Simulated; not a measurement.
## Run report: Si3N5 (charge −1), geometry relaxation (part 2 of 2)

Continued. System: Si3N5, charge −1. Method: RKS PBE0-D4/def2-SVPD. The geometry: GFN2-xTB start.

Geometry of the input (Å):
```
Si 2.0293  -1.6579  0.3913
Si 0.3302  -0.4953  -0.6224
Si -2.7363  0.1806  -0.3083
N  1.0017  1.0235  -0.0671
N  2.1043  0.9568  0.5403
N  2.7609  -0.1492  0.7629
N  -1.3256  -0.5962  -0.7072
N  -4.1645  0.7378  0.0105
```

### Trajectory as extended XYZ, continued
```
8
Properties=species:S:1:pos:R:3:forces:R:3 step=7 energy=-31049.04078
Si    2.1132   -1.7932    0.3554   -0.0446  -0.0654  -0.0398
Si    0.3051   -0.3568   -0.4679    0.0527   0.0091   0.0307
Si   -2.7818    0.1444   -0.3168    0.0046  -0.0682  -0.0411
N     1.0665    1.1872    0.0120    0.0675  -0.0372  -0.0164
N     2.2724    0.9413    0.3174   -0.1252  -0.3682   0.1154
N     2.5960   -0.2333    0.8193    0.0606   0.4067  -0.0950
N    -1.3165   -0.5357   -0.6494   -0.0370   0.1136   0.0509
N    -4.2548    0.6463   -0.0701    0.0214   0.0096  -0.0048
8
Properties=species:S:1:pos:R:3:forces:R:3 step=9 energy=-31049.05556
Si    2.1360   -1.7967    0.3332   -0.0403  -0.0838  -0.0527
Si    0.2909   -0.3475   -0.3886    0.0127  -0.0055  -0.0070
Si   -2.8441    0.1448   -0.3292    0.0617  -0.0389  -0.0135
N     1.0931    1.1728    0.0618   -0.0254   0.0720   0.0827
N     2.3144    0.9195    0.2927   -0.0682  -0.0554  -0.1656
N     2.6847   -0.2387    0.7524    0.0862   0.0596   0.1427
N    -1.3349   -0.4712   -0.5474   -0.0632   0.0671   0.0257
N    -4.3400    0.6170   -0.1749    0.0365  -0.0150  -0.0122
8
Properties=species:S:1:pos:R:3:forces:R:3 step=10 energy=-31048.84528 accepted=F
Si    2.1762   -1.7906    0.2896   -0.0125   0.1128   0.2629
Si    0.2711   -0.3390   -0.2578   -0.3990  -0.0798   0.4125
Si   -2.8578    0.1491   -0.3542   -0.5853   0.2253   0.0284
N     1.0640    1.1619    0.2153    0.0181  -0.3065  -1.0355
N     2.2933    0.8352    0.1227    0.5765   0.5567   1.7341
N     2.7591   -0.2155    0.7280   -0.0860  -0.2196  -1.2963
N    -1.3490   -0.3956   -0.4572    1.0249  -0.4377  -0.1195
N    -4.3570    0.5945   -0.2864   -0.5367   0.1488   0.0135
8
Properties=species:S:1:pos:R:3:forces:R:3 step=12 energy=-31049.06385
Si    2.1423   -1.8059    0.3031   -0.0353   0.0530  -0.0055
Si    0.2747   -0.3249   -0.2875    0.0000  -0.0719  -0.0098
Si   -2.8882    0.1432   -0.3411   -0.0028   0.0049   0.0042
N     1.1183    1.1771    0.1229    0.0072   0.0095  -0.0054
N     2.3502    0.8920    0.2381    0.0243   0.0325   0.0172
N     2.7549   -0.2495    0.6937    0.0057  -0.0355  -0.0077
N    -1.3495   -0.4073   -0.4476   -0.0145   0.0232   0.0156
N    -4.4026    0.5753   -0.2816    0.0154  -0.0157  -0.0085
8
Properties=species:S:1:pos:R:3:forces:R:3 step=13 energy=-31049.06486
Si    2.1326   -1.8059    0.2955    0.0113   0.0217   0.0064
Si    0.2702   -0.3155   -0.2639    0.0320  -0.0176  -0.0062
Si   -2.9035    0.1437   -0.3417   -0.0017  -0.0006  -0.0010
N     1.1360    1.1784    0.1352   -0.0218   0.0102   0.0000
N     2.3675    0.8852    0.2294    0.0051   0.0359  -0.0151
N     2.7777   -0.2571    0.6750   -0.0350  -0.0667  -0.0003
N    -1.3547   -0.3800   -0.4142   -0.0114   0.0309   0.0200
N    -4.4258    0.5511   -0.3153    0.0216  -0.0137  -0.0038
8
Properties=species:S:1:pos:R:3:forces:R:3 step=15 energy=-31049.06661
Si    2.1024   -1.8162    0.2819    0.0484   0.0076   0.0177
Si    0.2730   -0.2860   -0.2335   -0.0305   0.0300  -0.0334
Si   -2.9238    0.1456   -0.3365   -0.0178  -0.0279  -0.0179
N     1.1748    1.1946    0.1421    0.0275  -0.0218   0.0154
N     2.4012    0.8723    0.2153   -0.0260  -0.0129  -0.0164
N     2.7904   -0.2830    0.6517   -0.0336  -0.0137   0.0025
N    -1.3542   -0.3116   -0.3498   -0.0460   0.0488   0.0217
N    -4.4638    0.4843   -0.3712    0.0779  -0.0100   0.0104
8
Properties=species:S:1:pos:R:3:forces:R:3 step=16 energy=-31049.06806
Si    2.0811   -1.8243    0.2850    0.0355  -0.0019  -0.0011
Si    0.2784   -0.2629   -0.2427   -0.0835   0.0394   0.0271
Si   -2.9331    0.1434   -0.3344   -0.0255  -0.0320  -0.0211
N     1.1992    1.2043    0.1414    0.0091  -0.0629  -0.0302
N     2.4193    0.8609    0.2105    0.0842  -0.0050   0.0425
N     2.7875   -0.3014    0.6496   -0.0514   0.0367  -0.0260
N    -1.3501   -0.2554   -0.3237   -0.0449   0.0310  -0.0039
N    -4.4823    0.4354   -0.3856    0.0764  -0.0052   0.0127
8
Properties=species:S:1:pos:R:3:forces:R:3 step=18 energy=-31049.06903
Si    2.0689   -1.8308    0.2875   -0.0564  -0.0261   0.0080
Si    0.2792   -0.2392   -0.2610   -0.0133  -0.0390  -0.0134
Si   -2.9422    0.1348   -0.3396    0.0606  -0.0146   0.0087
N     1.2285    1.2103    0.1161   -0.0005   0.0607  -0.0024
N     2.4411    0.8516    0.2187   -0.0547  -0.0034   0.0223
N     2.7679   -0.3178    0.6748    0.0988   0.0012  -0.0141
N    -1.3492   -0.2020   -0.3292    0.0851   0.0060  -0.0009
N    -4.4941    0.3931   -0.3671   -0.1196   0.0151  -0.0081
8
Properties=species:S:1:pos:R:3:forces:R:3 step=19 energy=-31049.06944
Si    2.0391   -1.8411    0.2872   -0.0499   0.0109  -0.0115
Si    0.2842   -0.2087   -0.2584   -0.1299  -0.0220   0.0338
Si   -2.9557    0.1322   -0.3367    0.0510  -0.0267   0.0061
N     1.2608    1.2248    0.1189    0.0678  -0.0374  -0.0209
N     2.4672    0.8393    0.2105   -0.0256  -0.0602   0.0691
N     2.7707   -0.3418    0.6622    0.0343   0.1114  -0.0507
N    -1.3458   -0.1377   -0.2861   -0.0927   0.0433  -0.0291
N    -4.5204    0.3331   -0.3975    0.1451  -0.0193   0.0032
8
Properties=species:S:1:pos:R:3:forces:R:3 step=21 energy=-31049.07066
Si    2.0525   -1.8361    0.2899   -0.0265   0.0464  -0.0117
Si    0.2744   -0.2234   -0.2386    0.0209  -0.0097   0.0104
Si   -2.9558    0.1348   -0.3386    0.0415  -0.0197  -0.0061
N     1.2491    1.2173    0.1256   -0.0704  -0.0509   0.0302
N     2.4571    0.8420    0.2090    0.0816   0.0013  -0.0499
N     2.7910   -0.3299    0.6507   -0.0439  -0.0001   0.0209
N    -1.3532   -0.1621   -0.2993   -0.0227   0.0363   0.0032
N    -4.5151    0.3573   -0.3988    0.0195  -0.0036   0.0030
8
Properties=species:S:1:pos:R:3:forces:R:3 step=22 energy=-31049.06495 accepted=F
Si    2.0137   -1.8292    0.2906    0.0340  -0.1356   0.0592
Si    0.2722   -0.1918   -0.2250   -0.0428  -0.0078   0.0864
Si   -2.9593    0.1271   -0.3428   -0.1081   0.0230  -0.0151
N     1.2726    1.2167    0.1435    0.0048   0.0546  -0.1744
N     2.4755    0.8121    0.1759    0.0740   0.1212   0.2835
N     2.8000   -0.3449    0.6529   -0.0359  -0.0307  -0.2329
N    -1.3508   -0.0847   -0.2818    0.1165  -0.0203  -0.0042
N    -4.5238    0.2946   -0.4133   -0.0424  -0.0045  -0.0024
8
Properties=species:S:1:pos:R:3:forces:R:3 step=24 energy=-31049.07297
Si    2.0007   -1.8416    0.2937    0.0188   0.0025   0.0145
Si    0.2719   -0.1793   -0.2147   -0.0120   0.0135   0.0209
Si   -2.9689    0.1265   -0.3423   -0.0120   0.0029  -0.0034
N     1.2933    1.2272    0.1341    0.0147   0.0011  -0.0398
N     2.4934    0.8151    0.1836   -0.0266   0.0104   0.0547
N     2.7993   -0.3598    0.6338   -0.0192  -0.0281  -0.0501
N    -1.3513   -0.0509   -0.2562   -0.0774   0.0137  -0.0022
N    -4.5385    0.2628   -0.4320    0.1138  -0.0160   0.0054
8
Properties=species:S:1:pos:R:3:forces:R:3 step=25 energy=-31049.07356
Si    1.9859   -1.8459    0.2935    0.0046   0.0126   0.0127
Si    0.2714   -0.1656   -0.2062   -0.0360  -0.0070   0.0002
Si   -2.9700    0.1249   -0.3423    0.0113   0.0009   0.0003
N     1.3055    1.2329    0.1318    0.0461  -0.0089  -0.0227
N     2.5016    0.8077    0.1780   -0.0279   0.0231   0.0447
N     2.7963   -0.3696    0.6288   -0.0027  -0.0179  -0.0375
N    -1.3503   -0.0183   -0.2414   -0.0786   0.0079  -0.0013
N    -4.5405    0.2339   -0.4422    0.0832  -0.0108   0.0037
8
Properties=species:S:1:pos:R:3:forces:R:3 step=27 energy=-31049.07444
Si    1.9466   -1.8518    0.2996    0.0002   0.0133  -0.0100
Si    0.2664   -0.1337   -0.1971   -0.0051   0.0002   0.0056
Si   -2.9716    0.1222   -0.3407   -0.0009  -0.0039  -0.0023
N     1.3353    1.2425    0.1291    0.0248  -0.0362   0.0016
N     2.5220    0.7917    0.1691    0.0034   0.0202  -0.0118
N     2.7948   -0.3933    0.6129   -0.0196   0.0031   0.0134
N    -1.3511    0.0587   -0.2086   -0.0172   0.0029   0.0021
N    -4.5424    0.1638   -0.4644    0.0144   0.0004   0.0013
8
Properties=species:S:1:pos:R:3:forces:R:3 step=28 energy=-31049.07461
Si    1.9284   -1.8534    0.2989    0.0016   0.0041  -0.0016
Si    0.2637   -0.1184   -0.1915    0.0014   0.0069  -0.0030
Si   -2.9726    0.1203   -0.3398   -0.0161  -0.0056  -0.0044
N     1.3505    1.2459    0.1254    0.0283  -0.0203   0.0060
N     2.5328    0.7832    0.1642   -0.0329   0.0238  -0.0163
N     2.7924   -0.4042    0.6101   -0.0052  -0.0132   0.0116
N    -1.3516    0.0967   -0.1925   -0.0257   0.0024   0.0027
N    -4.5436    0.1299   -0.4747    0.0487   0.0019   0.0049
8
Properties=species:S:1:pos:R:3:forces:R:3 step=30 energy=-31049.07475
Si    1.9107   -1.8557    0.2976    0.0006   0.0126   0.0020
Si    0.2616   -0.1036   -0.1871   -0.0108   0.0015  -0.0018
Si   -2.9717    0.1166   -0.3383    0.0180  -0.0029   0.0014
N     1.3640    1.2506    0.1211    0.0017  -0.0113   0.0042
N     2.5407    0.7759    0.1581   -0.0078   0.0050  -0.0049
N     2.7875   -0.4142    0.6066   -0.0010  -0.0089   0.0005
N    -1.3519    0.1296   -0.1703   -0.0253   0.0033  -0.0042
N    -4.5409    0.1008   -0.4878    0.0247   0.0007   0.0028
8
Properties=species:S:1:pos:R:3:forces:R:3 step=31 energy=-31049.07479
Si    1.8990   -1.8561    0.2987    0.0086   0.0080   0.0014
Si    0.2596   -0.0950   -0.1863   -0.0042   0.0135   0.0104
Si   -2.9711    0.1150   -0.3378    0.0270  -0.0024   0.0027
N     1.3717    1.2519    0.1208   -0.0135  -0.0049  -0.0071
N     2.5459    0.7713    0.1548   -0.0030  -0.0114   0.0056
N     2.7865   -0.4205    0.6034   -0.0086  -0.0052  -0.0076
N    -1.3523    0.1518   -0.1598   -0.0263   0.0017  -0.0077
N    -4.5393    0.0816   -0.4939    0.0201   0.0008   0.0022
8
Properties=species:S:1:pos:R:3:forces:R:3 step=33 energy=-31049.07492
Si    1.8787   -1.8582    0.2985    0.0000   0.0003   0.0037
Si    0.2559   -0.0788   -0.1785   -0.0003   0.0102  -0.0012
Si   -2.9685    0.1122   -0.3374    0.0089  -0.0012   0.0014
N     1.3852    1.2558    0.1182   -0.0095  -0.0034  -0.0015
N     2.5538    0.7619    0.1485   -0.0073  -0.0133   0.0060
N     2.7822   -0.4323    0.5986    0.0015   0.0061  -0.0083
N    -1.3525    0.1935   -0.1440   -0.0280   0.0000  -0.0033
N    -4.5349    0.0458   -0.5039    0.0346   0.0013   0.0033
8
Properties=species:S:1:pos:R:3:forces:R:3 step=34 energy=-31049.07497
Si    1.8549   -1.8602    0.3008   -0.0024   0.0035  -0.0037
Si    0.2525   -0.0603   -0.1738   -0.0117   0.0061   0.0139
Si   -2.9644    0.1086   -0.3362    0.0048   0.0013  -0.0014
N     1.3984    1.2606    0.1189   -0.0066  -0.0277  -0.0151
N     2.5607    0.7515    0.1405    0.0277  -0.0184   0.0267
N     2.7778   -0.4451    0.5910   -0.0166   0.0365  -0.0203
N    -1.3520    0.2371   -0.1262   -0.0538  -0.0038  -0.0071
N    -4.5280    0.0079   -0.5149    0.0587   0.0026   0.0070
8
Properties=species:S:1:pos:R:3:forces:R:3 step=36 energy=-31049.07514
Si    1.8412   -1.8608    0.3001    0.0025   0.0018   0.0015
Si    0.2488   -0.0506   -0.1683   -0.0009   0.0106  -0.0002
Si   -2.9619    0.1076   -0.3355    0.0139  -0.0008   0.0004
N     1.4064    1.2615    0.1161    0.0010  -0.0049   0.0002
N     2.5660    0.7460    0.1375   -0.0127  -0.0143   0.0020
N     2.7751   -0.4522    0.5869   -0.0037   0.0085  -0.0050
N    -1.3530    0.2637   -0.1142   -0.0403  -0.0044  -0.0040
N    -4.5226   -0.0153   -0.5224    0.0402   0.0034   0.0050
8
Properties=species:S:1:pos:R:3:forces:R:3 step=37 energy=-31049.07525
Si    1.8311   -1.8616    0.3007    0.0016   0.0045  -0.0024
Si    0.2471   -0.0435   -0.1665   -0.0030   0.0079   0.0043
Si   -2.9587    0.1066   -0.3349    0.0104  -0.0017   0.0001
N     1.4106    1.2634    0.1159   -0.0047  -0.0119   0.0008
N     2.5675    0.7420    0.1347    0.0114  -0.0083  -0.0020
N     2.7723   -0.4569    0.5834   -0.0093   0.0098  -0.0001
N    -1.3530    0.2801   -0.1065   -0.0129  -0.0015  -0.0016
N    -4.5169   -0.0300   -0.5268    0.0065   0.0012   0.0008
8
Properties=species:S:1:pos:R:3:forces:R:3 step=39 energy=-31049.07537
Si    1.7987   -1.8628    0.3008    0.0017   0.0063   0.0000
Si    0.2403   -0.0194   -0.1565   -0.0022   0.0018   0.0023
Si   -2.9502    0.1023   -0.3332   -0.0002   0.0000   0.0003
N     1.4269    1.2681    0.1139    0.0016  -0.0071   0.0005
N     2.5757    0.7282    0.1244   -0.0010   0.0058  -0.0025
N     2.7643   -0.4727    0.5739   -0.0044  -0.0059   0.0006
N    -1.3541    0.3354   -0.0804   -0.0069  -0.0023  -0.0024
N    -4.5016   -0.0792   -0.5427    0.0115   0.0014   0.0013
```

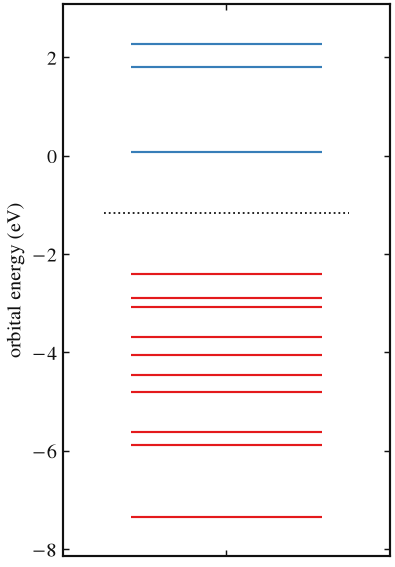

Fig. 1: Orbital energies near the frontier; the dotted line parts filled from empty levels, and levels within 0.02 eV of each other stand side by side. Highest filled −2.40 eV, lowest empty 0.07 eV, 2.47 eV apart.

### Summary

```tsv
quantity	value
outcome	converged
total energy	−31049.0754 eV
mean-field energy	−31048.7345 eV
dispersion energy	−0.3409 eV
HOMO	−2.40 eV
LUMO	0.07 eV
largest force (length of the vector) at the end	0.012 eV/Å
hardware	4 threads of Arm Neoverse V1, 23 GiB of memory available, shared host
wall time	2.1 min (CPU time 8 min)
peak memory	0.54 GiB
```
